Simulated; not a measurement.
SrTl: single-point calculation

- system: SrTl (Pm-3m, 2 atoms in the cell)
- method: DFT, r2SCAN, plane waves, PAW, no spin polarisation

The structure was built on a prototype by a generator; it need not be a known phase. Figures and captions count atoms from 1; the log counts them from 0 in places.

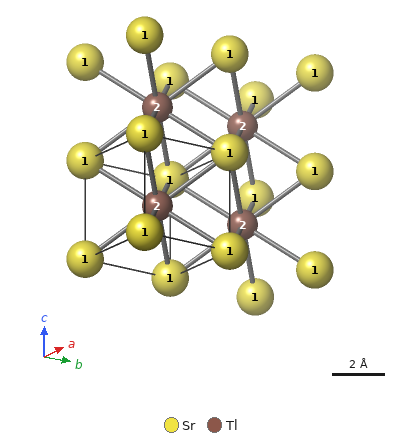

Fig. 1: The input geometry (ball-and-stick view of the cell of the calculation, repeated 1 × 2 × 2, seen at an oblique angle; atoms are numbered from 1 in the order of the input). An atom can appear more than once, as a periodic image. Near neighbours in the periodic cell (some may lie outside the picture): Sr has 8 Tl at 3.49 Å; Tl has 8 Sr at 3.49 Å.

### Input file
```yaml
crystal:
  lattice:
    - [4.0320016246, 0.0, 0.0]
    - [0.0, 4.0320016246, 0.0]
    - [0.0, 0.0, 4.0320016246]
  atoms:
    - { symbol: Sr, position: [0.0, 0.0, 0.0] }
    - { symbol: Tl, position: [0.5, 0.5, 0.5] }
basis:
  ecutwfc: 500
  ecutrho_ratio: 4
kpoints:
  mp_grid: { grid: [8, 8, 8] }
hamiltonian:
  xc: r2scan
scf:
  occupations: { method: gaussian, width: 0.05 }
  lower_state_search: "off"
output:
  forces: true
  stress: true
```

Hardware: 4 threads of Arm Neoverse V1, 24 GiB of memory available, shared host.

Run as:
```bash
dft run input.yaml --threads 4 --pin off --max-ram 9216MiB --backend cpu --events-out ev --progress --plain --runs-dir out
```

### Log
```
Engine: dft, aarch64-unknown-linux-gnu
Pseudopotentials: kind: paw
Pseudopotential: Sr, paw, valence charge 10, recommended cutoff 500 eV (meta_gga), Sr.paw
Pseudopotential: Tl, paw, valence charge 13, recommended cutoff 500 eV (meta_gga), Tl.paw
Functional definition: r2SCAN
  parameter k0 = 0.174
  parameter k1 = 0.065
  parameter a1 = 4.9479
  exchange = r2scan_x(k0 = k0, k1 = k1, a1 = a1)
  correlation = r2scan_c
Crystal: 2 atoms, lattice volume = 65.548 Å³
Basis set: ecut = 500 eV, 1743 PW (Γ), exchange–correlation on 120×120×120 points (64 copies of the dense FFT grid, shifted against one another)
Bands: 16, of which v1, the nominal top of the filled ones, is band 12 counted from 1 (11 counted from 0)
Symmetry: 48 space group operations
Space group: Pm-3m (ITA 221), of the structure as read, at distance tolerance 4.0e-5 Å
k-points: 35 of 512
Non-local potential: Sr, projectors of the file, l = 0: 3, l = 1: 2, l = 2: 2
Non-local potential: Tl, projectors of the file, l = 0: 2, l = 1: 2, l = 2: 2, l = 3: 1
PAW form: soft (Blöchl's): semilocal exchange-correlation on the pseudo side does not see the compensation charge
PAW frozen core: Sr, regenerated for the run's functional (the file was generated under x = pbe(κ = 0.804, μ = 0.2195149727645171), c = pbe(β = 0.06672455060314922))
PAW frozen core: Tl, regenerated for the run's functional (the file was generated under x = pbe(κ = 0.804, μ = 0.2195149727645171), c = pbe(β = 0.06672455060314922))
PAW one-centre angular grid: Sr, 302 points (default); XC on 160 Gauss nodes
PAW one-centre angular grid: Tl, 590 points (default); XC on 160 Gauss nodes
Initial density: superposition of atomic densities (neutral atoms: chi_scale 0, normalization atom), corrected by the library's trained network
Initial wavefunctions: pseudopotential atomic-orbital guess
Functional: x = r2scan, c = r2scan; τ floored in thin density (d = 2e-4 eV/Å³)
SCF iter   1: F=-15014.705436 eV  HF=-15014.690102 eV  |F-HF|=1.53e-2  |Δ(HF+E_count)|=         —  Δρ=7.11e-3  dr2=4.53e-2  dr2_τ=1.54e-2  ethr=1.77e-3  ⟨swp⟩=7.7  Hψ=3898  notcnv=0
preconditioner: auto → Resta (q_TF=auto, 2.291 Å⁻¹)  ε∞=3.0  [insulator: Δε(μ)=0.155 eV  Ē_g=15.009 eV  σ=0.050 eV  W_gap=0.75  n_scr=18 (ndim 8)  ℏωp=21.0 eV  f_vac=0.000  D(μ)=2.14/eV (n_scr^D=18)  ε∞_Penn≈3.0]
SCF iter   2: F=-15014.731403 eV  HF=-15014.732936 eV  |F-HF|=1.53e-3  |Δ(HF+E_count)|=   4.28e-2  Δρ=2.31e-3  dr2=5.39e-3  dr2_τ=9.90e-4  ethr=1.97e-4  ⟨swp⟩=2.9  Hψ=1433  notcnv=0  defer=14
SCF iter   3: F=-15014.732931 eV  HF=-15014.732922 eV  |F-HF|=9.33e-6  |Δ(HF+E_count)|=   1.37e-5  Δρ=9.76e-4  dr2=9.54e-4  dr2_τ=5.84e-5  ethr=2.34e-5  ⟨swp⟩=2.8  Hψ=1081  notcnv=0  defer=14
SCF iter   4: F=-15014.733088 eV  HF=-15014.733089 eV  |F-HF|=9.05e-7  |Δ(HF+E_count)|=   1.67e-4  Δρ=1.85e-4  dr2=2.42e-5  dr2_τ=2.02e-6  ethr=4.15e-6  ⟨swp⟩=2.7  Hψ=1096  notcnv=0  defer=14
SCF iter   5: F=-15014.733102 eV  HF=-15014.733101 eV  |F-HF|=1.19e-6  |Δ(HF+E_count)|=   1.19e-5  Δρ=3.58e-5  dr2=7.33e-7  dr2_τ=1.16e-7  ethr=1.05e-7  ⟨swp⟩=2.0  Hψ=838  notcnv=0  defer=14
SCF iter   6: F=-15014.733102 eV  HF=-15014.733102 eV  |F-HF|=3.67e-8  |Δ(HF+E_count)|=   1.57e-6  Δρ=5.90e-6  dr2=2.16e-8  dr2_τ=2.52e-9  ethr=4.35e-10  ⟨swp⟩=5.9  Hψ=2362  notcnv=0
SCF 1 converged in 6 iterations: F = -15014.733102 eV  dr2 = 2.16e-8
  greatest PAW one-centre occupation: 0.989 electrons in one spin orbital (limit 2), on the Sr atom at site 0 (counted from 0), in its partial waves of l = 0
```

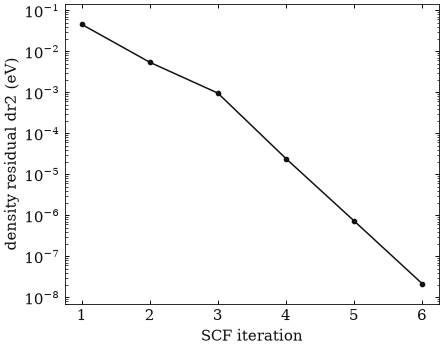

Fig. 2: Convergence of the self-consistent field: density residual dr2 against the SCF iteration. The residual falls at every step.

```
SCF converged after 6 iterations
Free energy (F): -15014.733102 eV
Harris-Foulkes:  -15014.733102 eV  (|F-HF|=3.67e-8)
Internal energy: -15014.730544 eV  (E = F + TS)
E sigma→0 (E₀):  -15014.731823 eV
Entropy (-TS):   -0.002558 eV (-1.279 meV/atom)
Fermi energy:    9.045960 eV
--- Per-component energies (eV) ---
  E_band       = -113.975156
  E_kinetic    = 580.592041
  E_local      = -1600.644074  (includes V_loc(G=0)·N_el)
  E_nonlocal   = 517.809452
  E_hartree    = 511.865810
  E_xc         = -381.277423
  E_vxc        = -333.883511  (∫ρ·V_xc dr)
  E_paw        = -12908.769986  (= ΣΔE_a)
  E_vpaw       = -323.369748  (= ΣTr[D̂ρ^β])
  E_aug_tail   = 0.000017  (compensation charges beyond the density's cutoff)
  E_vtau       = 21.785694  (kinetic-family band-sum trace: ∫τ·v_τ [+ j·A + Jᵃ·Aᵃ] dr)
  E_ewald      = -1735.200105
  E_core_change = 0.893724  (= ΣΔE_core)
  E_smearing   = -0.002558  (= −TS)
  E_closure    = 0.000000  (closes the sum)
  Σ components = -15014.733102   (vs F -15014.733102, Δ=0.00e0)
--- Forces (eV/Å), atoms counted from 1 ---
  atom   1  Sr     0.00000000     0.00000000     0.00000000
  atom   2  Tl     0.00000000    -0.00000000     0.00000000
  max |Σ_I F_I| component: 5.89e-29 eV/Å
--- Stress (GPa, compression-positive) ---
        0.729409       0.000000      -0.000000
        0.000000       0.729409      -0.000000
        0.000000       0.000000       0.729409
  P = ⅓ Tr σ = 0.7294 GPa (7.294 kbar)
```

### Key numbers

| quantity | value |
| --- | --- |
| outcome | converged |
| space group (tolerance 0.01 Å) | Pm-3m (221) |
| electrons treated | 23 |
| free energy | −15014.7331 eV |
| Fermi energy | 9.046 eV |
| pressure | 0.73 GPa |
| largest force (length of the vector) | under 0.001 eV/Å |
| wall time | 2.5 s (CPU time 8 s) |
| peak memory | 0.45 GiB |

### Remarks

Settings chosen away from the usual ones: scf.lower_state_search = "off". Spin–orbit coupling is left out, which matters for Tl.
